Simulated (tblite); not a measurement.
Geometry relaxation of C6H12BN

The run: geometry relaxation of C6H12BN. Method and program: GFN2-xTB geometry optimisation, gas phase (tblite 0.8.0).

It belongs to a series of runs on one base structure; here: H on B replaced by cBu.

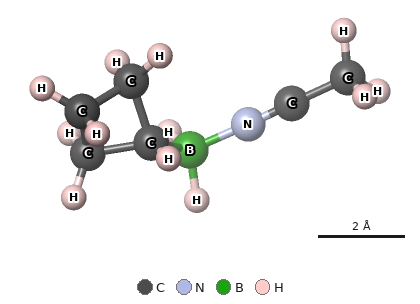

Fig. 1: The starting structure (ball-and-stick view, seen at a tilt).

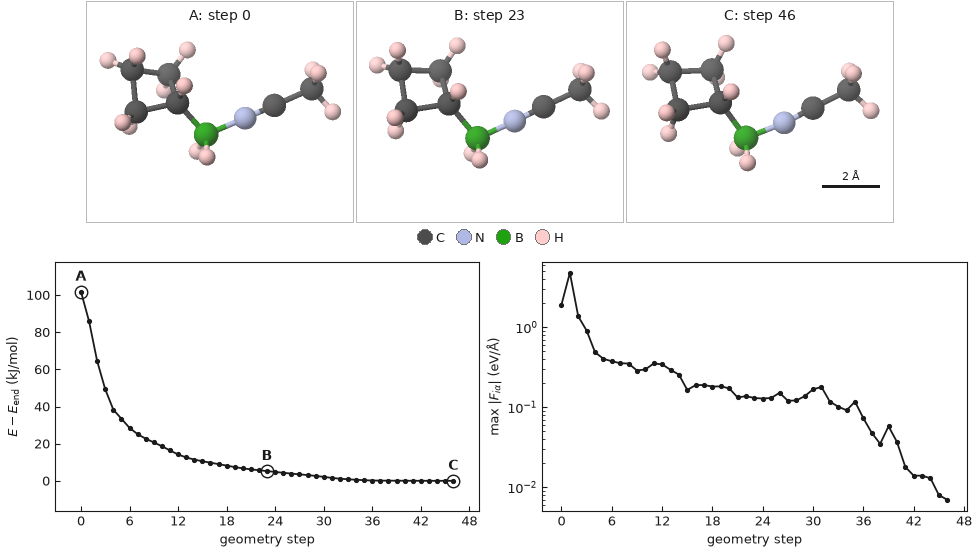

Fig. 2: Frames of the relaxation (ball-and-stick view, seen at a tilt) above the curves, on which the letters mark them (steps are counted from 0).

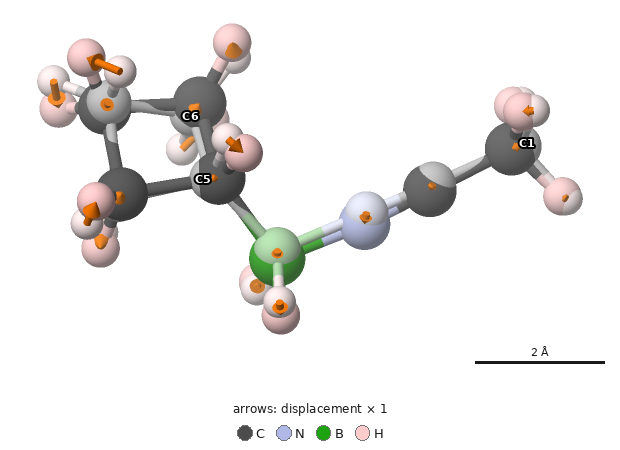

Fig. 3: Start (faint) and end (solid) with the displacements as orange arrows, at true length (ball-and-stick view, seen at a tilt). The two geometries are laid on each other by the best rigid fit. Over 46 geometry steps the energy falls by 101.8 kJ/mol. Largest force component: 1.9 eV/Å at the start, 0.007 eV/Å at the end. The largest move after the best rigid fit is that of H17, 0.76 Å. By element the largest moves are H 0.76 Å, C 0.28 Å, N 0.20 Å, B 0.17 Å. Among the contacts that change: B4–C5 1.574 → 1.640 Å, N3–B4 1.512 → 1.465 Å, C1–C2 1.469 → 1.432 Å, C5–C8 1.512 → 1.543 Å. Among the angles that change: H15–C6–H16 117.6° → 108.7°, H19–C8–H20 117.2° → 108.8°, H12–B4–H13 105.9° → 113.3°. (Atoms are counted from 1 in the order of the input.)

The input that produced these results follows, with the program's output.

## Input
```
{"job": {"kind": "relax", "xc": "GFN2-xTB", "basis": "xTB"}, "charge": 0, "multiplicity": 1}
C      3.904900     0.076800    -0.348100
C      2.510800    -0.343600    -0.541600
N      1.426400    -0.680800    -0.666700
B     -0.018200    -1.083500    -0.861100
C     -0.916900    -0.366600     0.214400
C     -1.102000     1.145000    -0.013400
C     -2.389600     0.914000     0.771100
C     -2.410600    -0.391900    -0.021800
H      4.555500    -0.598700    -0.937900
H      4.176700    -0.106300     0.714800
H      4.025500     1.144600    -0.612000
H     -0.384100    -0.917500    -1.953500
H     -0.083900    -2.267100    -0.667300
H     -0.622300    -0.473700     1.270500
H     -0.351800     1.784700     0.471800
H     -1.303200     1.314500    -1.072400
H     -2.176300     0.652000     1.828700
H     -3.202200     1.601400     0.586500
H     -2.944400    -1.219800     0.489200
H     -2.699400    -0.172700    -1.064000
```

The first line tells a small driver script what to run in tblite; the rest is the geometry in Å.

Command:
```bash
OMP_NUM_THREADS=1 python <driver script> task.json out
```

## Output
```
step      E/eV     max force
  0    -626.87905    2.448
  1    -627.04385    5.045
  2    -627.26584    2.128
  3    -627.42345    1.079
  4    -627.53692    0.613
  5    -627.58765    0.527
  6    -627.63838    0.448
  7    -627.67352    0.424
  8    -627.69895    0.378
  9    -627.71941    0.356
 10    -627.74068    0.387
 11    -627.76436    0.466
 12    -627.78675    0.409
 13    -627.80342    0.304
 14    -627.81534    0.295
 15    -627.82456    0.212
 16    -627.83271    0.197
 17    -627.84080    0.198
 18    -627.84899    0.249
 19    -627.85711    0.227
 20    -627.86436    0.223
 21    -627.87003    0.170
 22    -627.87476    0.149
 23    -627.87949    0.142
 24    -627.88426    0.164
 25    -627.88897    0.138
 26    -627.89352    0.156
 27    -627.89768    0.133
 28    -627.90179    0.148
 29    -627.90651    0.165
 30    -627.91196    0.196
 31    -627.91743    0.211
 32    -627.92197    0.144
 33    -627.92526    0.132
 34    -627.92794    0.117
 35    -627.93044    0.150
 36    -627.93207    0.097
 37    -627.93271    0.059
 38    -627.93297    0.039
 39    -627.93318    0.066
 40    -627.93339    0.042
 41    -627.93358    0.020
 42    -627.93364    0.016
 43    -627.93375    0.017
 44    -627.93382    0.015
 45    -627.93387    0.010
 46    -627.93389    0.007
```

## Trajectory as extended XYZ (Å, eV, eV/Å), 11 of the 47 frames kept, from step=0 to step=46
```
20
Properties=species:S:1:pos:R:3:forces:R:3 step=0 energy=-626.87905
C     3.9049    0.0768   -0.3481   -0.6470  -0.6820   0.2650
C     2.5108   -0.3436   -0.5416    1.9300   0.7030   0.2800
N     1.4264   -0.6808   -0.6667   -1.7770  -0.5060  -0.4730
B    -0.0182   -1.0835   -0.8611    1.0700  -1.5100   0.1550
C    -0.9169   -0.3666    0.2144    1.0760   0.9260  -1.1740
C    -1.1020    1.1450   -0.0134    0.8170   0.3860   1.6600
C    -2.3896    0.9140    0.7711   -0.5440   0.2510  -0.7050
C    -2.4106   -0.3919   -0.0218   -1.2010  -1.0700   1.8460
H     4.5555   -0.5987   -0.9379   -0.3120   0.5940   0.0550
H     4.1767   -0.1063    0.7148   -0.2290   0.3420  -0.5490
H     4.0255    1.1446   -0.6120    0.0090  -0.7040   0.1000
H    -0.3841   -0.9175   -1.9535    0.2350   0.5320  -0.6360
H    -0.0839   -2.2671   -0.6673    0.4740  -0.1180   0.0800
H    -0.6223   -0.4737    1.2705   -0.2600  -0.5080  -0.4120
H    -0.3518    1.7847    0.4718   -0.1070   0.2470  -0.5760
H    -1.3032    1.3145   -1.0724    0.3440   0.5290   0.4110
H    -2.1763    0.6520    1.8287   -0.5130   0.8080  -0.6020
H    -3.2022    1.6014    0.5865   -0.3460   0.3100   0.4640
H    -2.9444   -1.2198    0.4892   -0.1000   0.2190  -0.8190
H    -2.6994   -0.1727   -1.0640    0.0810  -0.7500   0.6320
20
Properties=species:S:1:pos:R:3:forces:R:3 step=5 energy=-627.58765
C     3.8649    0.0446   -0.3386    0.1590  -0.0030   0.0810
C     2.5029   -0.3419   -0.5369   -0.2370  -0.1570  -0.0460
N     1.4185   -0.6966   -0.7045    0.1180  -0.1070  -0.1050
B     0.0419   -1.1577   -0.8958   -0.3940  -0.0050   0.0910
C    -0.8804   -0.3413    0.1657   -0.0720  -0.0420  -0.0220
C    -1.0839    1.1746    0.0474    0.2580   0.0350   0.1700
C    -2.4242    0.9427    0.7422    0.0020   0.0630   0.0370
C    -2.4132   -0.4168    0.0500   -0.3500  -0.2940   0.1640
H     4.5324   -0.5585   -0.9494   -0.0330  -0.1600  -0.1190
H     4.1566   -0.0805    0.7017   -0.0900  -0.0630   0.1480
H     4.0214    1.0823   -0.6052   -0.1050   0.2800  -0.0940
H    -0.3256   -0.8774   -1.9927    0.3260  -0.0670  -0.1780
H    -0.0218   -2.3272   -0.6513    0.2850   0.0600  -0.1130
H    -0.6330   -0.5387    1.2084    0.2510  -0.2750   0.0890
H    -0.3282    1.8504    0.4528   -0.1610   0.0010   0.1750
H    -1.2540    1.3896   -0.9975    0.0520   0.4050  -0.2610
H    -2.2420    0.7554    1.7928   -0.1650   0.3150   0.3890
H    -3.2499    1.6420    0.6211   -0.0190  -0.0190  -0.1960
H    -2.9870   -1.2598    0.4588    0.3130   0.2350   0.1300
H    -2.7005   -0.2743   -0.9819   -0.1370  -0.2020  -0.3410
20
Properties=species:S:1:pos:R:3:forces:R:3 step=9 energy=-627.71941
C     3.8599    0.0422   -0.3353   -0.1450  -0.0050  -0.0630
C     2.4921   -0.3616   -0.5395    0.1340   0.0230  -0.0030
N     1.4165   -0.7255   -0.7321   -0.0610   0.0310   0.1040
B     0.0162   -1.1713   -0.9083    0.2890   0.1160  -0.1720
C    -0.8894   -0.3472    0.1615    0.0580   0.0210  -0.0690
C    -1.0728    1.1850    0.0629   -0.1570  -0.0040   0.0320
C    -2.4330    0.9582    0.7477   -0.0210   0.0170  -0.0740
C    -2.4307   -0.4198    0.0656    0.1920   0.0730  -0.0020
H     4.5134   -0.5696   -0.9650   -0.0650   0.0410   0.1300
H     4.1328   -0.0846    0.7170   -0.0390  -0.0170  -0.1630
H     3.9960    1.0918   -0.6134   -0.0930  -0.1200   0.0440
H    -0.2470   -0.8830   -2.0363    0.0010  -0.1400  -0.0230
H     0.0458   -2.3419   -0.6696   -0.0600   0.0390  -0.1120
H    -0.5944   -0.6057    1.1891   -0.0380   0.1000  -0.1320
H    -0.3414    1.8720    0.4955   -0.0660  -0.1860   0.2510
H    -1.2209    1.4799   -0.9841    0.0280  -0.0750   0.2140
H    -2.2978    0.8494    1.8313   -0.0430   0.0070  -0.2070
H    -3.2626    1.6498    0.5862    0.0690  -0.0150  -0.2600
H    -2.9630   -1.2605    0.5015    0.0540   0.0270   0.2840
H    -2.7248   -0.3470   -0.9875   -0.0380   0.0660   0.2210
20
Properties=species:S:1:pos:R:3:forces:R:3 step=14 energy=-627.81534
C     3.8358    0.0382   -0.3428    0.1360   0.0030   0.0510
C     2.4905   -0.3783   -0.5475   -0.0510   0.0350   0.0050
N     1.4129   -0.7308   -0.7272   -0.0050   0.0790  -0.0730
B     0.0443   -1.1597   -0.9564   -0.2570  -0.1360   0.0480
C    -0.8769   -0.3433    0.1293   -0.0290   0.0170   0.0400
C    -1.0720    1.1900    0.0976    0.1200  -0.0120  -0.0260
C    -2.4501    0.9715    0.7222    0.0360  -0.0150  -0.0370
C    -2.4138   -0.4298    0.0984   -0.1260   0.0340   0.0370
H     4.4915   -0.5774   -0.9532    0.1380   0.0120  -0.0890
H     4.1024   -0.0954    0.7017    0.0630   0.0310   0.1440
H     3.9433    1.0859   -0.6150    0.0620   0.0530  -0.0280
H    -0.1780   -0.9280   -2.0993   -0.0970   0.1000  -0.0830
H     0.0816   -2.3347   -0.7271   -0.1600   0.0130  -0.0010
H    -0.5621   -0.6288    1.1372    0.0890   0.0660   0.0680
H    -0.3714    1.8300    0.6296    0.1190  -0.0120   0.0710
H    -1.1818    1.5454   -0.9254    0.1200   0.0300  -0.0490
H    -2.3680    0.9329    1.8101   -0.1050  -0.0550  -0.0390
H    -3.2586    1.6537    0.4545    0.0180  -0.0660  -0.0960
H    -2.9069   -1.2383    0.6315    0.0220  -0.0790   0.0320
H    -2.7680   -0.3923   -0.9306   -0.0930  -0.0970   0.0240
20
Properties=species:S:1:pos:R:3:forces:R:3 step=18 energy=-627.84899
C     3.8446    0.0348   -0.3370   -0.1280   0.0080  -0.0270
C     2.4854   -0.3751   -0.5490    0.0300  -0.0420  -0.0100
N     1.4037   -0.7165   -0.7423    0.0120  -0.0590  -0.0510
B     0.0182   -1.1656   -0.9764    0.1820   0.1680  -0.0270
C    -0.8790   -0.3437    0.1250    0.0200  -0.0230   0.0340
C    -1.0509    1.1920    0.1109   -0.0910  -0.0120   0.0190
C    -2.4508    0.9786    0.7001   -0.0360   0.0000   0.0220
C    -2.4193   -0.4372    0.1208    0.0830  -0.0590  -0.0420
H     4.5112   -0.5693   -0.9603   -0.0730   0.0800   0.1200
H     4.1065   -0.0901    0.7174    0.0100   0.0190  -0.1430
H     3.9410    1.0861   -0.6178    0.0730  -0.0600   0.0530
H    -0.1813   -0.9223   -2.1310   -0.1260   0.0650   0.1390
H     0.0497   -2.3377   -0.7481   -0.0910   0.0160  -0.0080
H    -0.5339   -0.6178    1.1279    0.0040  -0.0460   0.0160
H    -0.3553    1.8040    0.6935   -0.0260  -0.1040  -0.1270
H    -1.1321    1.5742   -0.9071    0.1600   0.0360   0.0440
H    -2.4198    0.9515    1.7882   -0.0400   0.0760   0.0420
H    -3.2535    1.6433    0.3786    0.0300   0.0030  -0.0260
H    -2.8818   -1.2443    0.6896    0.0180   0.0680  -0.0080
H    -2.8080   -0.4343   -0.8958   -0.0110  -0.1340  -0.0200
20
Properties=species:S:1:pos:R:3:forces:R:3 step=23 energy=-627.87949
C     3.8311    0.0380   -0.3365    0.0740   0.0320   0.0000
C     2.4815   -0.3851   -0.5579    0.0180   0.0360  -0.0330
N     1.4034   -0.7238   -0.7745    0.0520  -0.0430  -0.0010
B     0.0192   -1.1448   -0.9984   -0.1090  -0.0810   0.0350
C    -0.8696   -0.3461    0.1232   -0.0120   0.0210   0.0620
C    -1.0398    1.1864    0.1316    0.0380   0.0070  -0.0110
C    -2.4631    0.9817    0.6723    0.0570   0.0260  -0.0530
C    -2.4077   -0.4584    0.1411   -0.0630   0.0910   0.0280
H     4.5136   -0.5534   -0.9452   -0.0040  -0.0750  -0.0500
H     4.1063   -0.0836    0.7098   -0.0590  -0.0220   0.0660
H     3.9476    1.0859   -0.6101   -0.0590   0.0590  -0.0070
H    -0.2156   -0.8910   -2.1362   -0.0740   0.1200  -0.0140
H     0.0008   -2.3223   -0.7824    0.0270   0.0360  -0.0350
H    -0.5032   -0.6293    1.1151   -0.0160  -0.0700   0.0440
H    -0.3440    1.7533    0.7490    0.0040   0.0450   0.0930
H    -1.0360    1.6199   -0.8683   -0.0620  -0.0700  -0.0230
H    -2.4954    1.0092    1.7649    0.0180   0.0260  -0.1250
H    -3.2436    1.6352    0.2789    0.0270  -0.0480  -0.0040
H    -2.8455   -1.2341    0.7647    0.0120  -0.0520   0.0640
H    -2.8453   -0.5269   -0.8540    0.1310  -0.0370  -0.0370
20
Properties=species:S:1:pos:R:3:forces:R:3 step=28 energy=-627.90179
C     3.8298    0.0458   -0.3386   -0.0850  -0.0550  -0.0050
C     2.4821   -0.3821   -0.5807   -0.0780  -0.0200  -0.0130
N     1.4123   -0.7465   -0.8019   -0.1190   0.0740  -0.0160
B     0.0024   -1.1295   -1.0108    0.0110   0.0220   0.0030
C    -0.8591   -0.3510    0.1458    0.0720  -0.0540   0.0300
C    -1.0164    1.1827    0.1527    0.0060  -0.0490   0.0390
C    -2.4621    0.9921    0.6289   -0.0490  -0.0420   0.0150
C    -2.3990   -0.4697    0.1668    0.1220  -0.0840  -0.0040
H     4.5096   -0.5583   -0.9419    0.0210   0.0700   0.0020
H     4.0817   -0.0848    0.7148   -0.0360   0.0040  -0.0180
H     3.9355    1.0995   -0.6029    0.0120  -0.0660  -0.0110
H    -0.2783   -0.8151   -2.1274    0.0640   0.0300   0.0550
H    -0.0350   -2.3071   -0.8277    0.0210  -0.0470  -0.0740
H    -0.4878   -0.6635    1.1258    0.0360   0.0290   0.0720
H    -0.3418    1.7256    0.8186   -0.0770   0.0680  -0.0480
H    -0.9728    1.6241   -0.8427    0.0470  -0.0590   0.0140
H    -2.5458    1.0681    1.7106    0.0040   0.0040   0.0900
H    -3.2301    1.6219    0.1841    0.0070   0.0360  -0.1070
H    -2.8096   -1.2246    0.8412   -0.0170   0.1000  -0.0680
H    -2.8207   -0.6169   -0.8274    0.0390   0.0380   0.0450
20
Properties=species:S:1:pos:R:3:forces:R:3 step=32 energy=-627.92197
C     3.8064    0.0379   -0.3431    0.0290   0.0530  -0.0080
C     2.4626   -0.3815   -0.6065    0.0130  -0.0530   0.0110
N     1.3918   -0.7413   -0.8273    0.0080   0.0260  -0.0080
B    -0.0111   -1.1179   -1.0185   -0.1000  -0.0290   0.0670
C    -0.8330   -0.3652    0.1875   -0.0110   0.0210   0.0030
C    -0.9978    1.1695    0.1789    0.0200  -0.0130  -0.0120
C    -2.4641    0.9942    0.5952    0.0640  -0.0340  -0.0020
C    -2.3692   -0.4840    0.1895   -0.0510   0.0260   0.0340
H     4.5092   -0.5441   -0.9394   -0.0240  -0.0520   0.0030
H     4.0421   -0.0871    0.7136   -0.0340  -0.0540   0.0150
H     3.9227    1.0894   -0.6000   -0.0300   0.0760  -0.0300
H    -0.3194   -0.7316   -2.1060    0.0390  -0.0460   0.0500
H    -0.0568   -2.3091   -0.8924    0.0240   0.1180  -0.0790
H    -0.4610   -0.6875    1.1661    0.0650   0.0540  -0.0410
H    -0.3644    1.7282    0.8683    0.0190   0.0630  -0.0310
H    -0.9118    1.5967   -0.8199    0.0700  -0.0300   0.0250
H    -2.5847    1.1151    1.6736   -0.0970   0.0010  -0.0820
H    -3.2047    1.6077    0.0761    0.0810  -0.0720   0.0600
H    -2.7873   -1.1988    0.8926   -0.0870  -0.0910   0.0230
H    -2.7746   -0.6799   -0.8010    0.0030   0.0350   0.0020
20
Properties=species:S:1:pos:R:3:forces:R:3 step=37 energy=-627.93271
C     3.7918    0.0410   -0.3477    0.0040  -0.0100   0.0020
C     2.4543   -0.3901   -0.6243    0.0010   0.0260  -0.0070
N     1.3801   -0.7359   -0.8495    0.0020  -0.0180   0.0190
B    -0.0290   -1.1018   -1.0222    0.0120   0.0150  -0.0190
C    -0.8193   -0.3732    0.2150    0.0100  -0.0110   0.0070
C    -0.9768    1.1617    0.2034   -0.0140  -0.0040   0.0020
C    -2.4584    0.9929    0.5642   -0.0210  -0.0030   0.0100
C    -2.3570   -0.4998    0.2216    0.0200   0.0060   0.0050
H     4.5024   -0.5424   -0.9334   -0.0040  -0.0140  -0.0120
H     4.0073   -0.0973    0.7119    0.0050   0.0100   0.0090
H     3.9039    1.0955   -0.6017   -0.0230  -0.0050   0.0050
H    -0.3465   -0.6798   -2.0901   -0.0080   0.0100  -0.0210
H    -0.0775   -2.2914   -0.9594    0.0080   0.0020   0.0210
H    -0.4203   -0.6959    1.1805    0.0230  -0.0120   0.0070
H    -0.3722    1.7272    0.9153    0.0010  -0.0290  -0.0220
H    -0.8357    1.5852   -0.7906   -0.0110   0.0060   0.0180
H    -2.6494    1.1615    1.6241    0.0000   0.0070  -0.0070
H    -3.1703    1.5819   -0.0143    0.0090  -0.0250  -0.0160
H    -2.7788   -1.1938    0.9496   -0.0080   0.0330  -0.0480
H    -2.7536   -0.7350   -0.7652   -0.0070   0.0160   0.0470
20
Properties=species:S:1:pos:R:3:forces:R:3 step=41 energy=-627.93358
C     3.7910    0.0403   -0.3478   -0.0080  -0.0010   0.0010
C     2.4534   -0.3883   -0.6264   -0.0050  -0.0040   0.0070
N     1.3801   -0.7378   -0.8496   -0.0050   0.0040  -0.0070
B    -0.0293   -1.0991   -1.0266   -0.0020   0.0010   0.0010
C    -0.8168   -0.3743    0.2160   -0.0040  -0.0010  -0.0040
C    -0.9759    1.1605    0.2071    0.0050  -0.0020   0.0030
C    -2.4596    0.9933    0.5613    0.0130   0.0010  -0.0010
C    -2.3541   -0.5002    0.2267   -0.0050  -0.0010   0.0020
H     4.5008   -0.5441   -0.9342   -0.0060   0.0070   0.0020
H     4.0049   -0.0968    0.7127    0.0070   0.0050  -0.0050
H     3.8982    1.0954   -0.6012    0.0080  -0.0050   0.0010
H    -0.3475   -0.6758   -2.0948    0.0030   0.0080   0.0060
H    -0.0779   -2.2888   -0.9635    0.0000   0.0000   0.0120
H    -0.4120   -0.6989    1.1793    0.0060  -0.0070  -0.0110
H    -0.3721    1.7207    0.9225    0.0050  -0.0050   0.0040
H    -0.8287    1.5890   -0.7835   -0.0140   0.0010   0.0020
H    -2.6591    1.1701    1.6181    0.0000   0.0090  -0.0070
H    -3.1666    1.5761   -0.0293    0.0070  -0.0180  -0.0030
H    -2.7773   -1.1902    0.9553   -0.0060   0.0000   0.0110
H    -2.7565   -0.7405   -0.7551    0.0010   0.0080  -0.0130
20
Properties=species:S:1:pos:R:3:forces:R:3 step=46 energy=-627.93389
C     3.7875    0.0402   -0.3478    0.0030   0.0030   0.0010
C     2.4505   -0.3890   -0.6277    0.0000   0.0010   0.0050
N     1.3778   -0.7377   -0.8546    0.0010   0.0070   0.0000
B    -0.0322   -1.0961   -1.0304   -0.0020  -0.0030   0.0010
C    -0.8145   -0.3762    0.2178   -0.0010  -0.0010   0.0000
C    -0.9719    1.1586    0.2127   -0.0030   0.0000  -0.0010
C    -2.4585    0.9934    0.5552   -0.0020  -0.0020   0.0000
C    -2.3518   -0.5028    0.2331    0.0000   0.0020   0.0000
H     4.4984   -0.5429   -0.9339   -0.0030  -0.0030  -0.0030
H     4.0022   -0.0959    0.7124    0.0010  -0.0020   0.0030
H     3.8957    1.0951   -0.6007    0.0000   0.0040  -0.0040
H    -0.3516   -0.6652   -2.0949    0.0000  -0.0030   0.0000
H    -0.0823   -2.2858   -0.9699   -0.0030  -0.0030  -0.0010
H    -0.4027   -0.7045    1.1766   -0.0040  -0.0060  -0.0010
H    -0.3718    1.7135    0.9355   -0.0030   0.0000  -0.0020
H    -0.8188    1.5921   -0.7747    0.0030   0.0020   0.0020
H    -2.6717    1.1834    1.6068    0.0030  -0.0010  -0.0010
H    -3.1594    1.5667   -0.0511    0.0050   0.0040  -0.0020
H    -2.7739   -1.1859    0.9694    0.0040   0.0010  -0.0030
H    -2.7562   -0.7503   -0.7466    0.0020  -0.0010   0.0050
```

## Summary

| quantity | value |
| --- | --- |
| outcome | converged |
| total energy | −627.9339 eV |
| hardware | 1 CPU thread, shared host |
| wall time | 1.1 s |
| peak memory | 0.18 GiB |

Hardware used: one thread of Intel Xeon at 2.5 GHz. The machine was shared with other jobs.
